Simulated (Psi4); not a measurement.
## Geometry relaxation, with input and output: CH₂GaNO (part 1 of 3)

The run: geometry relaxation of CH₂GaNO, SMILES O=C=[N][GaH2]. Method and program: PBE/def2-SVP, RKS, dispersion D4 (Psi4 1.11).

The run did not end well. The geometry comes from this level: GFN2-xTB, rattled.

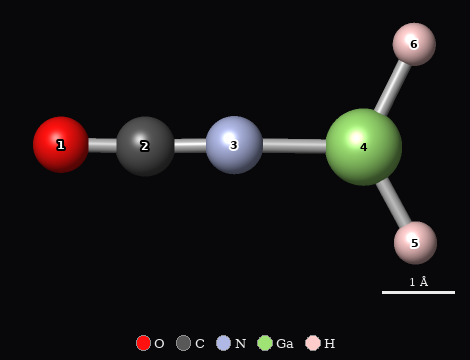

**Figure 1.** The input geometry (ball-and-stick view, seen on its broad side; atoms are numbered from 1 in the order of the input). Sticks mark near contacts.

**The input (input.inp)**
```
memory 3300 MB

molecule {
  0 1
  O      0.556326    -2.861231     0.361014
  C      0.320799    -1.726831     0.186919
  N      0.134762    -0.510143     0.068157
  Ga    -0.256964     1.228051    -0.196220
  H     -0.028286     1.841085    -1.562296
  H     -0.677175     2.030984     1.116051
  units angstrom
  symmetry c1
}

set {
  basis def2-SVP
  scf_type df
  geom_maxiter 60
  max_force_g_convergence 0.0005
}

e_tot, wfn = opt('pbe-d4', return_wfn=True)
```

Run as:
```bash
psi4 -n 2 input.inp input.out
```

**What the program printed**
```
Psi4 1.11 release

gradient() will perform analytic gradient computation.

   => Loading Basis Set <=

    Name: DEF2-SVP
    Role: ORBITAL
    Keyword: BASIS

   => PBE-D4(BJ,EEQ)ATM: Empirical Dispersion <=

        a1 =       0.385750
        a2 =       4.806885
       alp =      16.000000
        s6 =       1.000000
        s8 =       0.959481
        s9 =       1.000000
        ga =       3.000000
        gc =       2.000000
        wf =       6.000000

         ---------------------------------------------------------
                                   SCF
                              RKS Reference
                        2 Threads,   3147 MiB Core
         ---------------------------------------------------------

  ==> Geometry <==

    Molecular point group: c1
    Full point group: C1

    Geometry (in Angstrom), charge = 0, multiplicity = 1:

       Center              X                  Y                   Z               Mass
    ------------   -----------------  -----------------  -----------------  -----------------
         O            0.589860103177    -2.993300274296     0.405307644301    15.994914619570
         C            0.354333103177    -1.858900274296     0.231212644301    12.000000000000
         N            0.168296103177    -0.642212274296     0.112450644301    14.003074004430
         GA          -0.223429896823     1.095981725704    -0.151926355699    68.925573500000
         H            0.005248103177     1.709015725704    -1.518002355699     1.007825032230
         H           -0.643640896823     1.898914725704     1.160344644301     1.007825032230

  Running in c1 symmetry.

  Rotational constants: A =      4.32629  B =      0.05693  C =      0.05621 [cm^-1]
  Rotational constants: A = 129699.03137  B =   1706.73151  C =   1685.01067 [MHz]
  Nuclear repulsion =  206.486898380452487

  Charge       = 0
  Multiplicity = 1
  Electrons    = 54
  Nalpha       = 27
  Nbeta        = 27

  ==> Algorithm <==

  SCF Algorithm Type is DF.
  DIIS enabled.
  MOM disabled.
  Fractional occupation disabled.
  Guess Type is SAD.
  Energy threshold   = 1.00e-08
  Density threshold  = 1.00e-08
  Integral threshold = 1.00e-12

  ==> Primary Basis <==

  Basis Set: DEF2-SVP
    Blend: DEF2-SVP
    Number of shells: 36
    Number of basis functions: 84
    Number of Cartesian functions: 90
    Spherical Harmonics?: true
    Max angular momentum: 2

  ==> DFT Potential <==

   => LibXC <=

    Version 7.1.2

   => Composite Functional: PBE-D4BJEEQATM <=

    PBE GGA Exchange-Correlation Functional

    Deriv               =              1
    GGA                 =           TRUE
    Meta                =          FALSE

    Exchange Hybrid     =          FALSE
    MP2 Hybrid          =          FALSE

   => Exchange Functionals <=

    1.0000     XC_GGA_X_PBE

   => Correlation Functionals <=

    1.0000     XC_GGA_C_PBE

   => LibXC Density Thresholds  <==

    XC_GGA_C_PBE:  1.00E-12
    XC_GGA_X_PBE:  1.00E-15

   => Molecular Quadrature <=

    Radial Scheme          =       TREUTLER
    Pruning Scheme         =           NONE
    Nuclear Scheme         =       TREUTLER

    Blocking Scheme        =         OCTREE
    BS radius alpha        =              1
    Pruning alpha          =              1
    Radial Points          =             75
    Spherical Points       =            302
    Total Points           =         130667
    Total Blocks           =           1064
    Max Points             =            256
    Max Functions          =             82
    Weights Tolerance      =       1.00E-15

   => Loading Basis Set <=

    Name: (DEF2-SVP AUX)
    Role: JKFIT
    Keyword: DF_BASIS_SCF

  ==> Integral Setup <==

  DFHelper Memory: AOs need 0.030 GiB; user supplied 2.074 GiB.
  SCF_SUBTYPE=INCORE selected. In-core MEM_DF algorithm will be used.
  Using in-core AOs.

  ==> MemDFJK: Density-Fitted J/K Matrices <==

    J tasked:                   Yes
    K tasked:                    No
    wK tasked:                   No
    Memory [MiB]:              2123
    Algorithm:                 Core
    Schwarz Cutoff:           1E-12
    Mask sparsity (%):       6.6610
    Fitting Condition:        1E-10

   => Auxiliary Basis Set <=

  Basis Set: (DEF2-SVP AUX)
    Blend: DEF2-UNIVERSAL-JKFIT
    Number of shells: 147
    Number of basis functions: 531
    Number of Cartesian functions: 686
    Spherical Harmonics?: true
    Max angular momentum: 5

  Cached 100.0% of DFT collocation blocks in 0.231 [GiB].

  Minimum eigenvalue in the overlap matrix is 3.3429416572E-03.
  Reciprocal condition number of the overlap matrix is 8.0653522040E-04.
    Using symmetric orthogonalization.

  ==> Pre-Iterations <==

  SCF Guess: Superposition of Atomic Densities via on-the-fly atomic UHF (no occupation information).

   -------------------------
    Irrep   Nso     Nmo
   -------------------------
     A         84      84
   -------------------------
    Total      84      84
   -------------------------

  ==> Iterations <==

                           Total Energy        Delta E     RMS |[F,P]|

   @DF-RKS iter SAD: -2090.02579592996699   -2.09003e+03   0.00000e+00
   @DF-RKS iter   1: -2091.34362644573412   -1.31783e+00   3.13740e-02 DIIS/ADIIS
   @DF-RKS iter   2: -2042.74792207140240    4.85957e+01   1.06028e-01 ADIIS
   @DF-RKS iter   3: -2090.46289354217106   -4.77150e+01   4.47023e-02 DIIS/ADIIS
   @DF-RKS iter   4: -2093.19452313008105   -2.73163e+00   7.07596e-03 DIIS/ADIIS
   @DF-RKS iter   5: -2093.16288548094690    3.16376e-02   6.92199e-03 DIIS/ADIIS
   @DF-RKS iter   6: -2093.29207038092727   -1.29185e-01   2.50218e-03 DIIS/ADIIS
   @DF-RKS iter   7: -2093.30886258324381   -1.67922e-02   9.10525e-04 DIIS/ADIIS
   @DF-RKS iter   8: -2093.31071120316756   -1.84862e-03   3.70217e-04 DIIS/ADIIS
   @DF-RKS iter   9: -2093.31122090952840   -5.09706e-04   2.35436e-05 DIIS
   @DF-RKS iter  10: -2093.31122326342347   -2.35390e-06   5.09029e-06 DIIS
   @DF-RKS iter  11: -2093.31122336702128   -1.03598e-07   8.50614e-07 DIIS
   @DF-RKS iter  12: -2093.31122337147235   -4.45107e-09   2.11549e-07 DIIS
   @DF-RKS iter  13: -2093.31122337169518   -2.22826e-10   3.10051e-08 DIIS
   @DF-RKS iter  14: -2093.31122337170245   -7.27596e-12   5.16519e-09 DIIS
  Energy and wave function converged.

  ==> Post-Iterations <==

   Electrons on quadrature grid:
      Ntotal   =   54.0000094260 ; deviation = 9.426e-06

    Orbital Energies [Eh]
    ---------------------

    Doubly Occupied:

       1A   -370.925024     2A    -45.344538     3A    -40.202598
       4A    -40.198347     5A    -40.197879     6A    -18.802422
       7A    -14.008252     8A    -10.021809     9A     -5.293339
      10A     -3.628539    11A     -3.617930    12A     -3.615348
      13A     -0.999874    14A     -0.823848    15A     -0.760908
      16A     -0.757185    17A     -0.754337    18A     -0.752183
      19A     -0.751355    20A     -0.502306    21A     -0.435710
      22A     -0.404756    23A     -0.403148    24A     -0.355726
      25A     -0.297738    26A     -0.266738    27A     -0.244817

    Virtual:

      28A     -0.095659    29A     -0.007350    30A      0.011981
      31A      0.025933    32A      0.029804    33A      0.070298
      34A      0.108789    35A      0.122262    36A      0.217629
      37A      0.233396    38A      0.236475    39A      0.298234
      40A      0.363216    41A      0.393712    42A      0.416146
      43A      0.420189    44A      0.455138    45A      0.484615
      46A      0.498904    47A      0.544314    48A      0.688897
      49A      0.750582    50A      0.773912    51A      0.842699
      52A      0.853401    53A      0.948713    54A      0.990143
      55A      1.039653    56A      1.051395    57A      1.327899
      58A      1.427510    59A      1.440474    60A      1.491276
      61A      1.494310    62A      1.511958    63A      1.538515
      64A      1.544233    65A      1.581122    66A      1.602796
      67A      1.713110    68A      1.841072    69A      1.926422
      70A      1.953006    71A      1.983363    72A      2.122889
      73A      2.132996    74A      2.264183    75A      2.352664
      76A      2.421368    77A      2.461944    78A      2.552803
      79A      2.553298    80A      2.639878    81A      3.245205
      82A      3.280432    83A      3.308770    84A      3.682502

    Final Occupation by Irrep:
              A
    DOCC [    27 ]
    NA   [    27 ]
    NB   [    27 ]

  @DF-RKS Final Energy: -2093.31122337170245

   => Energetics <=

    Nuclear Repulsion Energy =            206.4868983804524873
    One-Electron Energy =               -3323.2830751035407957
    Two-Electron Energy =                1119.6317863545973523
    DFT Exchange-Correlation Energy =     -96.1428401772190853
    Empirical Dispersion Energy =          -0.0039928259924597
    VV10 Nonlocal Energy =                  0.0000000000000000
    Total Energy =                      -2093.3112233717024537

Computation Completed

Properties will be evaluated at   0.000000,   0.000000,   0.000000 [a0]

Properties computed using the SCF density matrix

 Multipole Moments:

 ------------------------------------------------------------------------------------
     Multipole            Electronic (a.u.)      Nuclear  (a.u.)        Total (a.u.)
 ------------------------------------------------------------------------------------

 L = 1.  Multiply by 2.5417464519 to convert [e a0] to [Debye]
 Dipole X            :         -1.0851115            0.8659341           -0.2191775
 Dipole Y            :          4.5292661           -3.8019888            0.7272773
 Dipole Z            :         -0.8817959            0.6604910           -0.2213049
 Magnitude           :                                                    0.7911681

 ------------------------------------------------------------------------------------

	total time  =         42 seconds =       0.70 minutes

         ------------------------------------------------------------
                                   SCF GRAD
         ------------------------------------------------------------

  ==> Geometry <==

    Molecular point group: c1
    Full point group: C1

    Geometry (in Angstrom), charge = 0, multiplicity = 1:

       Center              X                  Y                   Z               Mass
    ------------   -----------------  -----------------  -----------------  -----------------
         O            0.589860103177    -2.993300274296     0.405307644301    15.994914619570
         C            0.354333103177    -1.858900274296     0.231212644301    12.000000000000
         N            0.168296103177    -0.642212274296     0.112450644301    14.003074004430
         GA          -0.223429896823     1.095981725704    -0.151926355699    68.925573500000
         H            0.005248103177     1.709015725704    -1.518002355699     1.007825032230
         H           -0.643640896823     1.898914725704     1.160344644301     1.007825032230

  Nuclear repulsion =  206.486898380452487

  ==> Basis Set <==

  Basis Set: DEF2-SVP
    Blend: DEF2-SVP
    Number of shells: 36
    Number of basis functions: 84
    Number of Cartesian functions: 90
    Spherical Harmonics?: true
    Max angular momentum: 2

  ==> DFJKGrad: Density-Fitted SCF Gradients <==

    Gradient:                    1
    J tasked:                  Yes
    K tasked:                   No
    wK tasked:                  No
    Integrals threads:           2
    Memory [MiB]:             2360
    Schwarz Cutoff:          1E-12
    Fitting Condition:       1E-10

   => Auxiliary Basis Set <=

  Basis Set: (DEF2-SVP AUX)
    Blend: DEF2-UNIVERSAL-JKFIT
    Number of shells: 147
    Number of basis functions: 531
    Number of Cartesian functions: 686
    Spherical Harmonics?: true
    Max angular momentum: 5

   => Molecular Quadrature <=

    Radial Scheme          =       TREUTLER
    Pruning Scheme         =           NONE
    Nuclear Scheme         =       TREUTLER

    Blocking Scheme        =         OCTREE
    BS radius alpha        =              1
    Pruning alpha          =              1
    Radial Points          =             75
    Spherical Points       =            302
    Total Points           =         130667
    Total Blocks           =           1064
    Max Points             =            256
    Max Functions          =             82
    Weights Tolerance      =       1.00E-15

  -Total Gradient:
     Atom            X                  Y                   Z
    ------   -----------------  -----------------  -----------------
       1       -0.001144217528     0.021324249208    -0.000062757394
       2        0.004255139697    -0.061054680542     0.001253525327
       3       -0.005510615951     0.054231983307    -0.002161645884
       4        0.004078508625    -0.014881935911    -0.019874767584
       5       -0.001595547533    -0.003944133529     0.016182077078
       6       -0.000102227399     0.004332727998     0.004641152733

	total time  =          6 seconds =       0.10 minutes

    			-----------------------------------------

    			 OPTKING 3.0: for geometry optimizations

    			        with contributions from

    			-----------------------------------------

	                            ===> Fragment 1 <==

	 Z (Atomic Numbers)          Masses                          Geom
	       8.000000            15.994915          1.11467405 -5.65651773  0.76592044
	       6.000000            12.000000          0.66959252 -3.51281241  0.43692857
	       7.000000            14.003074          0.31803354 -1.21360531  0.21250092
	      31.000000            68.925573         -0.42222131  2.07110530 -0.28709920
	       1.000000             1.007825          0.00991748  3.22957167 -2.86860871
	       1.000000             1.007825         -1.21630502  3.58842877  2.19273359
```

The Psi4 run behind this (6 atoms in its input) was stopped at its time limit after 6.3 min of wall time on 2 threads of Intel Xeon at 2.5 GHz (Skylake/Cascade Lake). The host was shared, so the time is rough.
